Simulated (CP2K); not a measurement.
# BH5O (B(H2O)H3): B3PW91-D3(BJ)/DZVP-GTH (core potential, admm exchange PBEX, admm type ADMM2, electric field (0.005, 0, 0) a.u., ngrids 5)

What is the energy difference between two shapes of BH5O (B(H2O)H3) at B3PW91-D3(BJ)/DZVP-GTH (core potential, admm exchange PBEX, admm type ADMM2, electric field (0.005, 0, 0) a.u., ngrids 5)? The job is set up through an ASE script.

Program for the calculation: CP2K 2026.2.

2 further runs of the same task are left out: 2 set aside as unsound or not needed.

## Step 1: The structure to begin with

BH5O: 7 atoms, total charge 0, spin state singlet. SMILES: `[H]B([H])([H])<-O`. The coordinates come from a GFN2-xTB relaxation.

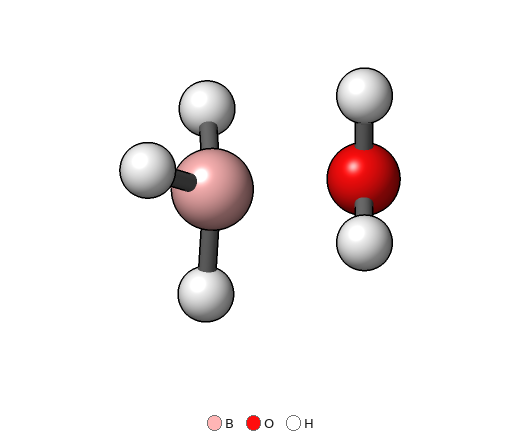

The structure, seen from a chosen angle (boron pink, oxygen red, hydrogen white).

## Step 2: Energy and gradient at B3PW91-D3(BJ)/DZVP-GTH (core potential, admm exchange PBEX, admm type ADMM2, electric field (0.005, 0, 0) a.u., ngrids 5)

The input, molecule.xyz:

```xyz
7

B      0.067800    -0.111690    -0.668890
O      0.100820    -0.146640     1.030730
H     -0.836060    -0.142600     1.252490
H      0.486320     0.708910     1.244780
H      1.210120    -0.068530    -0.970290
H     -0.544260     0.876330    -0.930190
H     -0.484730    -1.115770    -0.958620
```

The input, cp2k_ase.py:

```python
import numpy as np
from ase.io import read
from ase.calculators.cp2k import CP2K

atoms = read("molecule.xyz")
atoms.set_cell([9.0, 9.0, 9.2])
atoms.center()
template = """
&FORCE_EVAL
  METHOD Quickstep
  &DFT
    BASIS_SET_FILE_NAME GTH_BASIS_SETS
    BASIS_SET_FILE_NAME BASIS_ADMM
    POTENTIAL_FILE_NAME POTENTIAL_UZH
    CHARGE 0
    MULTIPLICITY 1
    # Quickstep
    &QS
      METHOD GPW
      EPS_DEFAULT 1.0E-10
    &END QS
    # plane-wave cutoff in Ry
    &MGRID
      CUTOFF 400
      REL_CUTOFF 60
      NGRIDS 5
    &END MGRID
    # cluster boundary conditions
    &POISSON
      PERIODIC NONE
      POISSON_SOLVER MULTIPOLE
    &END POISSON
    # self-consistent field
    &SCF
      SCF_GUESS ATOMIC
      EPS_SCF 5.0E-07
      MAX_SCF 150
      ADDED_MOS 5
      &DIAGONALIZATION
        ALGORITHM STANDARD
      &END DIAGONALIZATION
      &MIXING
        METHOD DIRECT_P_MIXING
        ALPHA 0.4
      &END MIXING
    &END SCF
    # exchange and correlation
    &XC
      &XC_FUNCTIONAL
        &HYB_GGA_XC_B3PW91
        &END HYB_GGA_XC_B3PW91
      &END XC_FUNCTIONAL
      &HF
        FRACTION 0.2
        &SCREENING
          EPS_SCHWARZ 1.0E-09
          SCREEN_ON_INITIAL_P F
        &END SCREENING
        &INTERACTION_POTENTIAL
          POTENTIAL_TYPE COULOMB
        &END INTERACTION_POTENTIAL
        &MEMORY
          MAX_MEMORY 1050
        &END MEMORY
      &END HF
      &VDW_POTENTIAL
        POTENTIAL_TYPE PAIR_POTENTIAL
        &PAIR_POTENTIAL
          TYPE DFTD3(BJ)
          PARAMETER_FILE_NAME dftd3.dat
          REFERENCE_FUNCTIONAL B3PW91
          R_CUTOFF 15
        &END PAIR_POTENTIAL
      &END VDW_POTENTIAL
    &END XC
    &AUXILIARY_DENSITY_MATRIX_METHOD
      ADMM_TYPE ADMM2
      EXCH_CORRECTION_FUNC PBEX
    &END AUXILIARY_DENSITY_MATRIX_METHOD
    &EXTERNAL_POTENTIAL
      FUNCTION A*X
      PARAMETERS A
      VALUES -0.005
      UNITS hartree*bohr^-1
    &END EXTERNAL_POTENTIAL
    &PRINT
      &MOMENTS
        PERIODIC F
        REFERENCE COM
        MAX_MOMENT 1
      &END MOMENTS
      &MO ON
        ENERGIES T
        OCCUPATION_NUMBERS T
        NDIGITS 6
        &EACH
          QS_SCF 0
        &END EACH
        ADD_LAST NUMERIC
      &END MO
      &HIRSHFELD OFF
      &END HIRSHFELD
    &END PRINT
  &END DFT
  # atoms, cell and kinds
  &SUBSYS
    &KIND B
      BASIS_SET ORB DZVP-GTH-q3
      BASIS_SET AUX_FIT cpFIT3
      POTENTIAL GTH-PBE0-q3
    &END KIND
    &KIND O
      BASIS_SET ORB DZVP-GTH-q6
      BASIS_SET AUX_FIT cpFIT3
      POTENTIAL GTH-PBE0-q6
    &END KIND
    &KIND H
      BASIS_SET ORB DZVP-GTH-q1
      BASIS_SET AUX_FIT cpFIT3
      POTENTIAL GTH-PBE0-q1
    &END KIND
  &END SUBSYS
&END FORCE_EVAL
"""
calculator = CP2K(command="cp2k.psmp -s", label="job", inp=template, basis_set=None, basis_set_file=None, potential_file=None, pseudo_potential=None, xc=None, cutoff=None, max_scf=None, charge=None, uks=False,
            force_eval_method=None, print_level="LOW", poisson_solver=None, stress_tensor=False)
atoms.calc = calculator
e = atoms.get_potential_energy()
f = atoms.get_forces()
print(f"energy = {e:.6f} eV")
print("forces (eV/angstrom):")
for s, v in zip(atoms.get_chemical_symbols(), f):
    print(f"{s:2s} {v[0]:10.5f} {v[1]:10.5f} {v[2]:10.5f}")
```

Command:

```sh
$ OMP_NUM_THREADS=1 python cp2k_ase.py
```

Standard output:

```text
energy = -594.220416 eV
forces (eV/angstrom):
B     0.15802   -0.09999   -0.18789
O     0.18341   -0.50188   -0.48224
H    -0.20656    0.24191    0.34911
H     0.01434    0.38295    0.36693
H     0.62224    0.02978   -0.05170
H    -0.39110    0.60085    0.03828
H    -0.38171   -0.65742   -0.03642
```

job.out:

```text
CP2K| version string:                                       CP2K version 2026.2
 CP2K| Input file name                                                   job.inp

[... 69 lines left out ...]
  Decoupling Energy:                                               0.0109858126
[... 7 lines left out ...]
  Decoupling Energy:                                               0.0006587994
[... 7 lines left out ...]
  Decoupling Energy:                                               0.0009169400
[... 7 lines left out ...]
  Decoupling Energy:                                               0.0009499646
[... 15 lines left out ...]
  Core Hamiltonian energy:                                     16.53012713352923
[... 3 lines left out ...]
  Dispersion energy:                                           -0.00420404595480
[... 22 lines left out ...]
  Decoupling Energy:                                               0.0009499694
[... 27 lines left out ...]
 -------------------------------------------------------------------------------
```

Run time: 45 s. Hardware: 1 thread of Intel Xeon 6975P-C (Granite Rapids), shared host; peak memory 0.92 GiB.

## Step 3: The distorted shape, same level

The input, molecule.xyz:

```xyz
7

B      0.099527    -0.093065    -0.692321
O      0.104058    -0.137838     1.033329
H     -0.816521    -0.131989     1.282432
H      0.513455     0.703740     1.252933
H      1.193070    -0.065899    -0.983990
H     -0.549888     0.864964    -0.919079
H     -0.484384    -1.125622    -0.980911
```

The input, job.py:

```python
import numpy as np
from ase.io import read
from ase.calculators.cp2k import CP2K

atoms = read("molecule.xyz")
atoms.set_cell([9.0, 9.0, 9.3])
atoms.center()
cp2k_input = """
&FORCE_EVAL
  METHOD QUICKSTEP
  &DFT
    BASIS_SET_FILE_NAME GTH_BASIS_SETS
    BASIS_SET_FILE_NAME BASIS_ADMM
    POTENTIAL_FILE_NAME POTENTIAL_UZH
    ! Quickstep
    &QS
      METHOD GPW
      EPS_DEFAULT 1.0E-10
    &END QS
    ! plane-wave cutoff in Ry
    &MGRID
      CUTOFF 400
      REL_CUTOFF 60
      NGRIDS 5
    &END MGRID
    &POISSON
      PERIODIC NONE
      POISSON_SOLVER MULTIPOLE
    &END POISSON
    &SCF
      SCF_GUESS ATOMIC
      EPS_SCF 5.0E-07
      MAX_SCF 150
      ADDED_MOS 5
      &DIAGONALIZATION
        ALGORITHM STANDARD
      &END DIAGONALIZATION
      &MIXING
        METHOD DIRECT_P_MIXING
        ALPHA 0.4
      &END MIXING
    &END SCF
    &XC
      &XC_FUNCTIONAL
        &HYB_GGA_XC_B3PW91
        &END HYB_GGA_XC_B3PW91
      &END XC_FUNCTIONAL
      ! exact exchange
      &HF
        FRACTION 0.2
        &SCREENING
          EPS_SCHWARZ 1.0E-09
        &END SCREENING
        &MEMORY
          MAX_MEMORY 1050
        &END MEMORY
      &END HF
      &VDW_POTENTIAL
        POTENTIAL_TYPE PAIR_POTENTIAL
        &PAIR_POTENTIAL
          TYPE DFTD3(BJ)
          PARAMETER_FILE_NAME dftd3.dat
          REFERENCE_FUNCTIONAL B3PW91
          R_CUTOFF 15
        &END PAIR_POTENTIAL
      &END VDW_POTENTIAL
    &END XC
    &AUXILIARY_DENSITY_MATRIX_METHOD
      ADMM_TYPE ADMM2
      EXCH_CORRECTION_FUNC PBEX
    &END AUXILIARY_DENSITY_MATRIX_METHOD
    &EXTERNAL_POTENTIAL
      FUNCTION A*X
      PARAMETERS A
      VALUES -0.005
      UNITS hartree*bohr^-1
    &END EXTERNAL_POTENTIAL
    ! extra output
    &PRINT
      &MOMENTS
        PERIODIC F
        REFERENCE COM
        MAX_MOMENT 1
      &END MOMENTS
      &MO ON
        ENERGIES T
        OCCUPATION_NUMBERS T
        NDIGITS 6
        &EACH
          QS_SCF 0
        &END EACH
        ADD_LAST NUMERIC
      &END MO
      &HIRSHFELD OFF
      &END HIRSHFELD
    &END PRINT
  &END DFT
  &SUBSYS
    &KIND B
      BASIS_SET ORB DZVP-GTH-q3
      BASIS_SET AUX_FIT cpFIT3
      POTENTIAL GTH-PBE0-q3
    &END KIND
    &KIND O
      BASIS_SET ORB DZVP-GTH-q6
      BASIS_SET AUX_FIT cpFIT3
      POTENTIAL GTH-PBE0-q6
    &END KIND
    &KIND H
      BASIS_SET ORB DZVP-GTH-q1
      BASIS_SET AUX_FIT cpFIT3
      POTENTIAL GTH-PBE0-q1
    &END KIND
  &END SUBSYS
&END FORCE_EVAL
"""
cp2k = CP2K(command="cp2k.psmp -s", label="job", inp=cp2k_input, basis_set=None, basis_set_file=None, potential_file=None, pseudo_potential=None, xc=None, cutoff=None, max_scf=None, charge=None, uks=False,
            force_eval_method=None, print_level="LOW", poisson_solver=None, stress_tensor=False)
atoms.calc = cp2k
print("E / eV:", round(atoms.get_potential_energy(), 6))
forces = atoms.get_forces()
print(np.array2string(forces, precision=5, suppress_small=True))
print("largest force / (eV/A): %.4f" % np.linalg.norm(forces, axis=1).max())
```

Command:

```sh
$ OMP_NUM_THREADS=1 python job.py
```

Standard output:

```text
E / eV: -594.159971
[[-1.81813 -1.16341  0.21069]
 [ 0.85081 -0.59041 -0.68828]
 [-0.66948  0.27164  0.36547]
 [-0.00132  0.42382  0.41252]
 [ 1.99703  0.13158 -0.34283]
 [-0.43312  0.87684 -0.09477]
 [ 0.07075  0.04946  0.14671]]
largest force / (eV/A): 2.1688
```

job.out:

```text
CP2K| version string:                                       CP2K version 2026.2
 CP2K| Input file name                                                   job.inp

[... 69 lines left out ...]
  Decoupling Energy:                                               0.0109142872
[... 7 lines left out ...]
  Decoupling Energy:                                               0.0006291616
[... 7 lines left out ...]
  Decoupling Energy:                                               0.0008666408
[... 7 lines left out ...]
  Decoupling Energy:                                               0.0008977884
[... 15 lines left out ...]
  Core Hamiltonian energy:                                     16.55378747581144
[... 3 lines left out ...]
  Dispersion energy:                                           -0.00421092656328
[... 22 lines left out ...]
  Decoupling Energy:                                               0.0008977896
[... 27 lines left out ...]
 -------------------------------------------------------------------------------
```

Wall time 48 s (1 thread of Intel Xeon 6975P-C (Granite Rapids), shared host); peak memory 0.92 GiB.

## Step 4: What came out

Level: B3PW91-D3(BJ)/DZVP-GTH (core potential, admm exchange PBEX, admm type ADMM2, electric field (0.005, 0, 0) a.u., ngrids 5).

```
                              quantity          value
             first shape: total energy   -21.83720 Eh
            first shape: dipole moment         4.21 D
        first shape: dispersion energy  -11.04 kJ/mol
         distorted shape: total energy   -21.83498 Eh
        distorted shape: dipole moment         4.18 D
    distorted shape: dispersion energy  -11.06 kJ/mol
energy change with the atoms displaced       0.060 eV
```

**Reading.** With the atoms displaced the energy rises by 0.06 eV (5.8 kJ/mol). The first shape isn't relaxed at this level, so the change isn't measured from a minimum.
